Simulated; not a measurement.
# How bonds meet in 93SiO₂–7B₂O₃ (mol %) glass

A 93SiO₂–7B₂O₃ (mol %) glass at 2.16 g/cm³. 88 atoms were held at 4000 K as a melt, then quenched to 300 K at 100 K/ps, with Guillot and Sator's pair potential (2007) with the boron terms of Wang and co-workers (2018), and the energy was minimised. The density is an input, not a result.

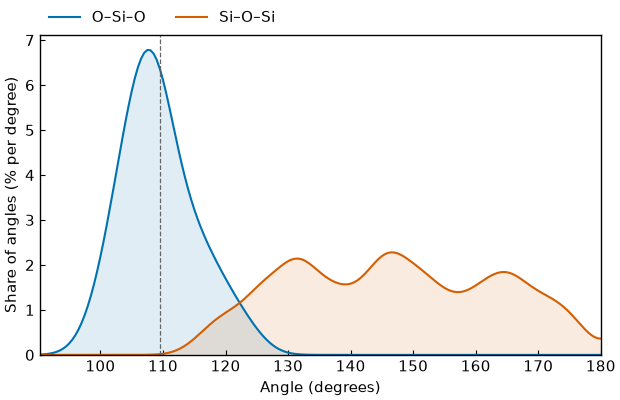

The O–Si–O angles average 109.4° with a standard deviation of 5.7°; every Si atom has four neighbours, and a regular tetrahedron has 109.5° (dashed). The Si–O–Si angles average 146.6° with a standard deviation of 16.2°. The order is thus within the units; the joints between them vary far more. The curves are smoothed by 3°.

Values given without a source come from calculations.

Measured cost: 6.2 s on 4 threads of Intel Xeon Platinum 8375C at 2.90GHz (Ice Lake), shared host (SCF, PBE, Si13B2O29, 88 atoms, k-mesh 1×1×1, cutoff 420 eV).
